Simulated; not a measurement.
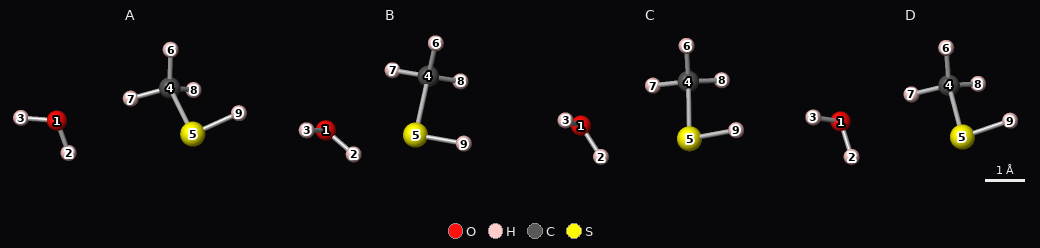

4 geometries from one relaxation of CH6OS (coarse preliminary run), in shuffled order. A ball-and-stick model, seen at a tilt.

Computed with RKS PBE-D4/def2-SVP. Set-up: force threshold 0.03 eV/Å; at most 250 steps.

Put them in the order of the run, from the start to the converged end.

Answer. A, D, C, B. They are steps 0, 4, 10, 21, at +5.00 kcal/mol, +2.00 kcal/mol, +1.23 kcal/mol relative to the last. The largest moves after the best rigid fit, 1.22 Å, are those of H3 and H9. By element the largest moves are H 1.22 Å, S 1.09 Å, C 0.36 Å, O 0.35 Å. Near-neighbour distances that change, for instance: S5–H9 1.333 → 1.363 Å, C4–H7 1.085 → 1.107 Å, C4–H6 1.085 → 1.107 Å, O1–H2 0.960 → 0.980 Å. Bond angles that change, for instance: H2–O1–H3 107.4° → 101.4°, S5–C4–H7 106.7° → 103.3°, S5–C4–H6 109.4° → 112.0°. The energy falls by 5.00 kcal/mol in 18 accepted moves (21 points after the start). The largest force component goes from 0.96 to 0.017 eV/Å. The line search rejected the trial steps at points 6, 15, 17 of the run. The forces were under the threshold at step 18, but the run went on from there. Cost: 10 s on 4 threads of Intel Xeon Platinum 8488C, on a shared host.

Limits of the set-up: the start holds two separate molecules, 2.2 Å apart at their closest, whose relative position is a soft coordinate.
